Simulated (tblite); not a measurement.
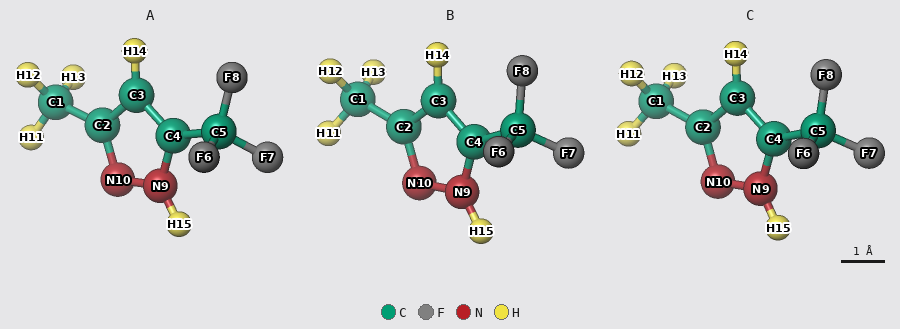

3 geometries from one relaxation of C5H5F3N2, in shuffled order. A ball-and-stick model, seen from a free direction.

Method: GFN2-xTB geometry optimisation, gas phase in tblite 0.8.0. 

Order the frames from highest to lowest energy.

Answer. B, C, A. They are steps 0, 11, 34, at +0.598 eV, +0.036 eV relative to the last. F8 moves most after the best rigid fit: 0.29 Å. Largest moves by element: F 0.29 Å, H 0.17 Å, N 0.15 Å, C 0.15 Å. Among the contacts that change: C5–F8 1.405 → 1.335 Å, C2–N10 1.367 → 1.321 Å, C1–H12 1.130 → 1.088 Å, C5–F6 1.390 → 1.349 Å. Bond angles that change, for instance: C3–C4–C5 122.6° → 131.2°, F6–C5–F7 113.8° → 105.6°, C5–C4–N9 128.1° → 122.1°. After 34 geometry steps the energy has fallen by 0.598 eV. The run took 0.35 s on 1 thread of Arm Neoverse N1 (shared host).
